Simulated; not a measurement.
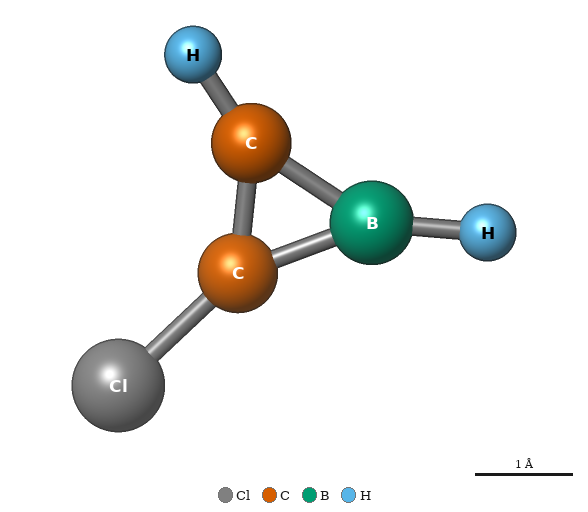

Distant atoms are faded towards the background colour. The geometry was computed by an optimisation with PBE-D4/def2-SVP. No frequency run is at hand to confirm it as a minimum. Masses are those of the most abundant isotopes; constants are for the rigid equilibrium geometry.

Question: What kind of rotor is it, and what are its rotational constants in cm⁻¹?

Answer: An asymmetric top (Cs): A = 0.904, B = 0.129, C = 0.113 cm⁻¹. Ray's parameter κ is −0.96, close to the prolate limit.

Cost: the run behind this (6 atoms in its input) needed 8 s on 2 threads of Intel Xeon. The host was shared, and the program was a development build.
